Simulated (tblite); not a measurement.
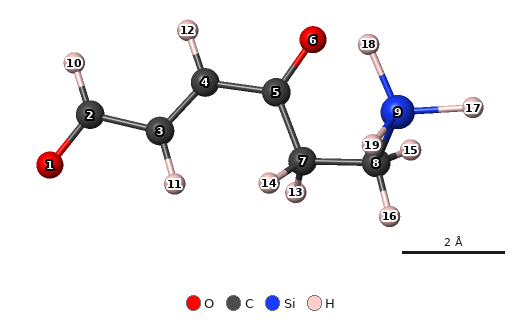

The input geometry (ball-and-stick view, seen at a tilt; atoms are numbered from 1 in the order of the input).

# Geometry relaxation of C$_{6}$H$_{10}$O$_{2}$Si

System: C$_{6}$H$_{10}$O$_{2}$Si.
Method: GFN2-xTB geometry optimisation, gas phase (tblite 0.8.0).

It belongs to a series of runs on one base structure; here: H on C replaced by CHO.

The input:
```
{"job": {"kind": "relax", "xc": "GFN2-xTB", "basis": "xTB"}, "charge": 0, "multiplicity": 1}
O      4.360700     1.180900    -0.991200
C      3.746300     0.744600     0.032900
C      2.342400     0.395900    -0.174900
C      1.627300    -0.059700     0.822400
C      0.217000    -0.440200     0.741400
O     -0.314800    -0.872400     1.802300
C     -0.525300    -0.309700    -0.530700
C     -1.959500    -0.732100    -0.453100
Si    -2.978500     0.230900     0.769700
H      4.231500     0.623400     0.995300
H      1.875200     0.530600    -1.162100
H      2.143900    -0.178000     1.788300
H     -0.024300    -0.939800    -1.273900
H     -0.402700     0.731200    -0.873800
H     -2.082200    -1.825900    -0.295100
H     -2.425400    -0.548300    -1.448300
H     -4.293700    -0.440300     0.935500
H     -2.303400     0.320300     2.049000
H     -3.244300     1.597600     0.289000
```

The first line tells a small driver script what to run in tblite; the rest is the geometry in Å.

Hardware: 1 CPU thread, shared host.

Launch command:
```bash
OMP_NUM_THREADS=1 python <driver script> task.json out
```

The program's output:
```
step      E/eV     max force
  0    -754.19350    5.172
  1    -754.35135    5.559
  2    -754.60290    1.150
  3    -754.63677    0.542
  4    -754.69169    0.709
  5    -754.70464    0.501
  6    -754.71076    0.299
  7    -754.71448    0.279
  8    -754.71769    0.192
  9    -754.72206    0.133
 10    -754.72521    0.180
 11    -754.72827    0.169
 12    -754.73020    0.119
 13    -754.73180    0.114
 14    -754.73335    0.107
 15    -754.73507    0.120
 16    -754.73690    0.098
 17    -754.73864    0.093
 18    -754.74000    0.085
 19    -754.74096    0.074
 20    -754.74178    0.070
 21    -754.74274    0.081
 22    -754.74386    0.084
 23    -754.74491    0.065
 24    -754.74573    0.071
 25    -754.74648    0.073
 26    -754.74742    0.073
 27    -754.74850    0.082
 28    -754.74944    0.055
 29    -754.75008    0.061
 30    -754.75057    0.060
 31    -754.75108    0.059
 32    -754.75166    0.058
 33    -754.75219    0.052
 34    -754.75258    0.047
 35    -754.75285    0.050
 36    -754.75305    0.033
 37    -754.75316    0.026
 38    -754.75324    0.023
 39    -754.75330    0.020
 40    -754.75337    0.021
 41    -754.75344    0.019
 42    -754.75350    0.017
 43    -754.75355    0.017
 44    -754.75360    0.017
 45    -754.75365    0.017
 46    -754.75370    0.019
 47    -754.75376    0.019
 48    -754.75382    0.016
 49    -754.75387    0.015
 50    -754.75391    0.014
 51    -754.75395    0.016
 52    -754.75400    0.019
 53    -754.75404    0.020
 54    -754.75409    0.014
 55    -754.75412    0.013
 56    -754.75415    0.015
 57    -754.75418    0.012
 58    -754.75420    0.011
 59    -754.75422    0.015
 60    -754.75427    0.024
 61    -754.75435    0.031
 62    -754.75445    0.030
 63    -754.75454    0.020
 64    -754.75460    0.019
 65    -754.75465    0.020
 66    -754.75472    0.024
 67    -754.75481    0.027
 68    -754.75491    0.023
 69    -754.75500    0.021
 70    -754.75511    0.024
 71    -754.75522    0.028
 72    -754.75533    0.028
 73    -754.75544    0.026
 74    -754.75555    0.024
 75    -754.75565    0.026
 76    -754.75574    0.023
 77    -754.75580    0.017
 78    -754.75586    0.017
 79    -754.75591    0.020
 80    -754.75597    0.024
 81    -754.75603    0.026
 82    -754.75610    0.026
 83    -754.75617    0.024
 84    -754.75625    0.031
 85    -754.75635    0.030
 86    -754.75647    0.036
 87    -754.75659    0.039
 88    -754.75670    0.030
 89    -754.75679    0.020
 90    -754.75684    0.014
 91    -754.75688    0.017
 92    -754.75692    0.019
 93    -754.75699    0.017
 94    -754.75706    0.017
 95    -754.75713    0.021
 96    -754.75719    0.024
 97    -754.75727    0.023
 98    -754.75737    0.027
 99    -754.75749    0.030
100    -754.75761    0.030
101    -754.75769    0.018
102    -754.75776    0.019
103    -754.75784    0.024
104    -754.75792    0.022
105    -754.75800    0.029
106    -754.75806    0.024
107    -754.75813    0.021
108    -754.75819    0.015
109    -754.75823    0.018
110    -754.75825    0.019
111    -754.75828    0.015
112    -754.75831    0.015
113    -754.75837    0.016
114    -754.75845    0.025
115    -754.75849    0.068
116    -754.75873    0.040
117    -754.75915    0.107
118    -754.75252    0.608
119    -754.75950    0.221
120    -754.75957    0.120
121    -754.76052    0.064
122    -754.76229    0.365
123    -754.76349    0.460
124    -754.76890    0.283
125    -754.77340    0.687
126    -754.76911    1.237
127    -754.79403    0.171
128    -754.79224    0.368
129    -754.79786    0.076
130    -754.79803    0.145
131    -754.79918    0.104
132    -754.79960    0.100
133    -754.80015    0.079
134    -754.80110    0.058
135    -754.80173    0.087
136    -754.80242    0.059
137    -754.80310    0.061
138    -754.80378    0.067
139    -754.80446    0.099
140    -754.80499    0.090
141    -754.80542    0.062
142    -754.80586    0.049
143    -754.80629    0.051
144    -754.80669    0.055
145    -754.80708    0.055
146    -754.80753    0.055
147    -754.80801    0.045
148    -754.80839    0.043
149    -754.80867    0.050
150    -754.80892    0.055
151    -754.80923    0.056
152    -754.80958    0.055
153    -754.80994    0.048
154    -754.81030    0.044
155    -754.81074    0.049
156    -754.81131    0.056
157    -754.81202    0.077
158    -754.81285    0.074
159    -754.81373    0.060
160    -754.81469    0.066
161    -754.81570    0.059
162    -754.81668    0.077
163    -754.81750    0.079
164    -754.81819    0.071
165    -754.81894    0.066
166    -754.81989    0.080
167    -754.82086    0.132
168    -754.82163    0.098
169    -754.82243    0.081
170    -754.82321    0.077
171    -754.82391    0.069
172    -754.82490    0.087
173    -754.82583    0.061
174    -754.82659    0.055
175    -754.82706    0.068
176    -754.82745    0.068
177    -754.82784    0.056
178    -754.82819    0.034
179    -754.82830    0.026
180    -754.82842    0.022
181    -754.82849    0.017
182    -754.82853    0.010
```

Trajectory as extended XYZ (Å, eV, eV/Å), 6 of the 183 frames kept, from step=0 to step=182:
```
19
Properties=species:S:1:pos:R:3:forces:R:3 step=0 energy=-754.19350
O     4.3607    1.1809   -0.9912   -1.1100  -1.1660   3.4340
C     3.7463    0.7446    0.0329    1.1880   1.4790  -4.8110
C     2.3424    0.3959   -0.1749    0.6300   0.5140  -0.9780
C     1.6273   -0.0597    0.8224   -0.3750  -0.5460   1.5240
C     0.2170   -0.4402    0.7414   -1.1200  -1.2950   3.6140
O    -0.3148   -0.8724    1.8023    1.0730   0.8420  -2.6150
C    -0.5253   -0.3097   -0.5307    0.6070   0.0430  -0.6330
C    -1.9595   -0.7321   -0.4531   -0.9600  -0.6460  -1.1820
Si   -2.9785    0.2309    0.7697   -0.9720   0.3490   0.9760
H     4.2315    0.6234    0.9953   -0.0420  -0.0260   0.1430
H     1.8752    0.5306   -1.1621    0.7450   0.0770   0.4100
H     2.1439   -0.1780    1.7883   -0.6480  -0.0790  -0.2790
H    -0.0243   -0.9398   -1.2739    0.2130   0.0220  -0.0620
H    -0.4027    0.7312   -0.8738   -0.2600  -0.2030   0.0760
H    -2.0822   -1.8259   -0.2951    0.3790   0.6460   0.0740
H    -2.4254   -0.5483   -1.4483    0.3280  -0.1780   0.3470
H    -4.2937   -0.4403    0.9355    0.3200   0.1280  -0.1080
H    -2.3034    0.3203    2.0490   -0.0910   0.1190   0.1670
H    -3.2443    1.5976    0.2890    0.0950  -0.0790  -0.0980
19
Properties=species:S:1:pos:R:3:forces:R:3 step=36 energy=-754.75305
O     4.4746    1.2183   -0.9266    0.0100   0.0070  -0.0040
C     3.7788    0.7823   -0.0480   -0.0120  -0.0100   0.0170
C     2.3733    0.3988   -0.2168    0.0030   0.0050  -0.0090
C     1.6484   -0.0895    0.7935    0.0120  -0.0060  -0.0040
C     0.2318   -0.5318    0.7472    0.0050   0.0150  -0.0060
O    -0.2529   -1.0803    1.7105   -0.0250  -0.0120   0.0170
C    -0.5376   -0.2796   -0.5238    0.0040  -0.0020   0.0000
C    -1.9837   -0.7485   -0.4175   -0.0070   0.0100   0.0100
Si   -3.0478    0.2767    0.7885   -0.0080   0.0180   0.0030
H     4.1650    0.6356    0.9790    0.0080   0.0050  -0.0060
H     1.9745    0.5347   -1.2120   -0.0270  -0.0020  -0.0050
H     2.1055   -0.2176    1.7684    0.0080   0.0050   0.0030
H    -0.0217   -0.8129   -1.3290    0.0110  -0.0050  -0.0090
H    -0.4879    0.7871   -0.7572   -0.0070  -0.0020   0.0110
H    -1.9867   -1.7924   -0.1019    0.0080  -0.0040  -0.0090
H    -2.4360   -0.7170   -1.4100    0.0080  -0.0060  -0.0090
H    -4.3575   -0.3724    0.8596   -0.0030   0.0070   0.0110
H    -2.4489    0.3990    2.1122   -0.0110  -0.0050  -0.0180
H    -3.2010    1.6189    0.2068    0.0230  -0.0190   0.0070
19
Properties=species:S:1:pos:R:3:forces:R:3 step=73 energy=-754.75544
O     4.4247    1.2590   -0.9621    0.0060  -0.0010  -0.0010
C     3.7598    0.7990   -0.0714    0.0000   0.0210   0.0040
C     2.3511    0.4151   -0.2058    0.0120  -0.0220  -0.0070
C     1.6526   -0.1031    0.8085   -0.0050   0.0030  -0.0050
C     0.2341   -0.5413    0.7687   -0.0080   0.0000   0.0010
O    -0.2569   -1.0788    1.7351    0.0050   0.0030   0.0060
C    -0.5297   -0.2973   -0.5075   -0.0010  -0.0010  -0.0060
C    -1.9760   -0.7669   -0.4100   -0.0020   0.0090   0.0070
Si   -3.0402    0.2864    0.7710   -0.0090  -0.0010   0.0040
H     4.1827    0.6321    0.9376   -0.0110  -0.0090   0.0050
H     1.9218    0.5701   -1.1860    0.0030   0.0090   0.0060
H     2.1256   -0.2508    1.7732    0.0070   0.0030  -0.0130
H    -0.0096   -0.8296   -1.3107    0.0180  -0.0030   0.0020
H    -0.4853    0.7696   -0.7401    0.0060   0.0010  -0.0030
H    -1.9813   -1.8063   -0.0795   -0.0090   0.0070  -0.0120
H    -2.4135   -0.7482   -1.4100   -0.0110  -0.0090   0.0170
H    -4.3883   -0.2834    0.7677   -0.0040   0.0070  -0.0020
H    -2.5033    0.3349    2.1250   -0.0040  -0.0020  -0.0070
H    -3.0782    1.6488    0.2189    0.0060  -0.0140   0.0040
19
Properties=species:S:1:pos:R:3:forces:R:3 step=109 energy=-754.75823
O     4.3873    1.3722   -0.9525    0.0030  -0.0070   0.0010
C     3.7463    0.8375   -0.0865    0.0040   0.0040  -0.0040
C     2.3353    0.4594   -0.2145   -0.0060   0.0080   0.0020
C     1.6633   -0.1200    0.7845    0.0000   0.0000  -0.0020
C     0.2307   -0.5114    0.7806    0.0040   0.0060  -0.0080
O    -0.2785   -0.9327    1.7940   -0.0040  -0.0100   0.0150
C    -0.5253   -0.3659   -0.5138    0.0010   0.0020  -0.0010
C    -1.9780   -0.8076   -0.3847   -0.0010  -0.0040  -0.0030
Si   -3.0201    0.2924    0.7749   -0.0070  -0.0020   0.0070
H     4.1925    0.5929    0.8962    0.0020  -0.0070   0.0020
H     1.8778    0.6923   -1.1658   -0.0030  -0.0020  -0.0020
H     2.1659   -0.3275    1.7226    0.0030   0.0090   0.0020
H    -0.0046   -0.9622   -1.2708    0.0040   0.0040  -0.0010
H    -0.4715    0.6793   -0.8282   -0.0030   0.0020  -0.0020
H    -1.9990   -1.8374   -0.0265   -0.0070   0.0010   0.0000
H    -2.4267   -0.8105   -1.3796    0.0020  -0.0030  -0.0020
H    -4.4236   -0.0725    0.5624    0.0100   0.0070  -0.0040
H    -2.6722    0.1471    2.1808   -0.0020  -0.0020  -0.0020
H    -2.8093    1.6838    0.3497   -0.0030  -0.0060   0.0030
19
Properties=species:S:1:pos:R:3:forces:R:3 step=146 energy=-754.80753
O     4.3819    1.4579   -0.9048    0.0180  -0.0100  -0.0140
C     3.7419    0.8398   -0.0963    0.0010  -0.0140   0.0100
C     2.3065    0.5612   -0.2176    0.0210  -0.0090  -0.0010
C     1.6195   -0.0668    0.7398    0.0130   0.0220   0.0040
C     0.1504   -0.2625    0.7417    0.0010  -0.0460   0.0300
O    -0.4667   -0.2178    1.7823    0.0150   0.0180  -0.0140
C    -0.5281   -0.4895   -0.5780   -0.0070  -0.0020  -0.0050
C    -1.9758   -0.9123   -0.3782   -0.0140  -0.0040   0.0120
Si   -2.9022    0.2081    0.8646    0.0030   0.0350   0.0350
H     4.2071    0.4374    0.8247   -0.0180  -0.0040  -0.0130
H     1.8379    0.9296   -1.1195   -0.0170   0.0040   0.0050
H     2.1235   -0.3858    1.6451   -0.0150   0.0190   0.0070
H     0.0411   -1.2228   -1.1569    0.0140   0.0100  -0.0070
H    -0.4915    0.4567   -1.1252   -0.0030   0.0160  -0.0090
H    -2.0020   -1.9386   -0.0133    0.0340  -0.0290  -0.0140
H    -2.4783   -0.9106   -1.3437    0.0000  -0.0030  -0.0240
H    -4.2410    0.4093    0.2881   -0.0320  -0.0080  -0.0130
H    -3.0643   -0.4121    2.1710   -0.0070  -0.0010  -0.0050
H    -2.2697    1.5282    0.8990   -0.0080   0.0040   0.0180
19
Properties=species:S:1:pos:R:3:forces:R:3 step=182 energy=-754.82853
O     4.5585    0.9406   -1.0029   -0.0040   0.0000   0.0020
C     3.8232    0.6166   -0.1086   -0.0030   0.0030   0.0000
C     2.3704    0.4603   -0.2451   -0.0030  -0.0040   0.0010
C     1.5971    0.0942    0.7811    0.0040   0.0030  -0.0070
C     0.1234   -0.0524    0.7435    0.0060   0.0030  -0.0040
O    -0.5163    0.0035    1.7706   -0.0020  -0.0030   0.0050
C    -0.5385   -0.2468   -0.5902    0.0070   0.0010   0.0020
C    -1.9311   -0.8396   -0.4238    0.0030  -0.0010   0.0010
Si   -2.9776    0.0439    0.9149   -0.0020   0.0090  -0.0010
H     4.2058    0.4025    0.9076    0.0020  -0.0010   0.0010
H     1.9681    0.6678   -1.2272    0.0020  -0.0040   0.0030
H     2.0367   -0.0710    1.7582    0.0000   0.0030   0.0010
H     0.0919   -0.8616   -1.2369    0.0030  -0.0060  -0.0030
H    -0.6130    0.7461   -1.0463   -0.0080   0.0050  -0.0020
H    -1.8322   -1.8938   -0.1626   -0.0020  -0.0030   0.0000
H    -2.4402   -0.8046   -1.3861   -0.0020   0.0030   0.0020
H    -4.3518    0.0250    0.3791    0.0030   0.0000   0.0060
H    -2.9937   -0.6726    2.1822   -0.0040  -0.0020  -0.0070
H    -2.5904    1.4511    1.0154    0.0000  -0.0040  -0.0010
```

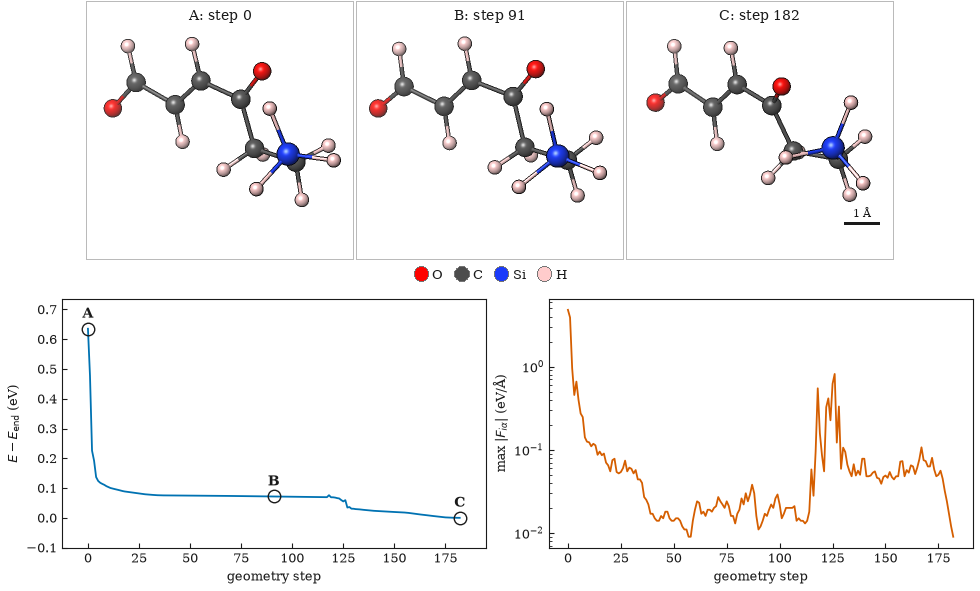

Frames of the relaxation (ball-and-stick view, seen at a tilt) above the curves, on which the letters mark them (steps are counted from 0).

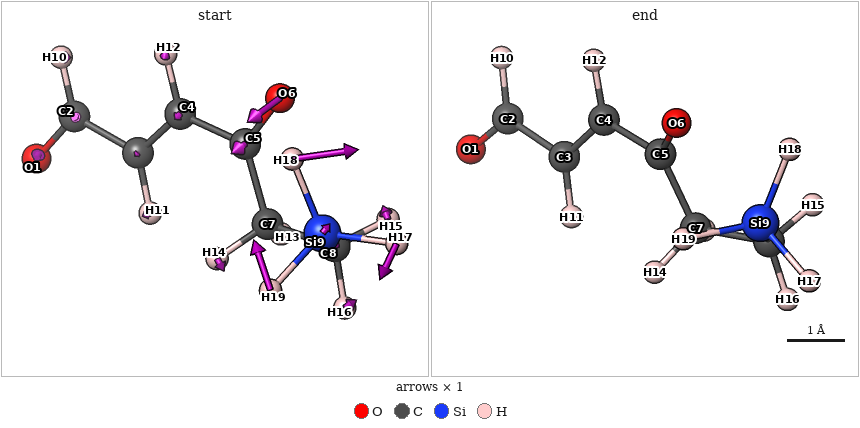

Before (left) and after (right) the relaxation, at one scale (ball-and-stick view, seen at a tilt). The pink arrows give the displacements, at true length. Over 182 geometry steps the energy falls by 0.635 eV. The largest force component goes from 4.8 to 0.009 eV/Å. The atom that moves furthest after the best rigid fit is H18 (1.21 Å). By element the largest moves are H 1.21 Å, O 0.92 Å, C 0.41 Å, Si 0.23 Å. Distances before and after: O1–C2 1.271 → 1.202 Å, C8–Si9 1.860 → 1.915 Å, C5–O6 1.263 → 1.211 Å, C3–C4 1.309 → 1.336 Å. Among the angles that change: O1–C2–C3 115.6° → 124.4°, C3–C2–H10 122.0° → 114.0°, H18–Si9–H19 108.4° → 114.6°. (Atoms are counted from 1 in the order of the input.)

Summary:

```json
{"quantity": "outcome", "value": "converged"}
{"quantity": "total energy", "value": "−754.8285 eV"}
{"quantity": "wall time", "value": "2.4 s"}
{"quantity": "peak memory", "value": "0.18 GiB"}
```

Hardware used: one thread of Arm Neoverse N1. The machine was shared with other jobs.
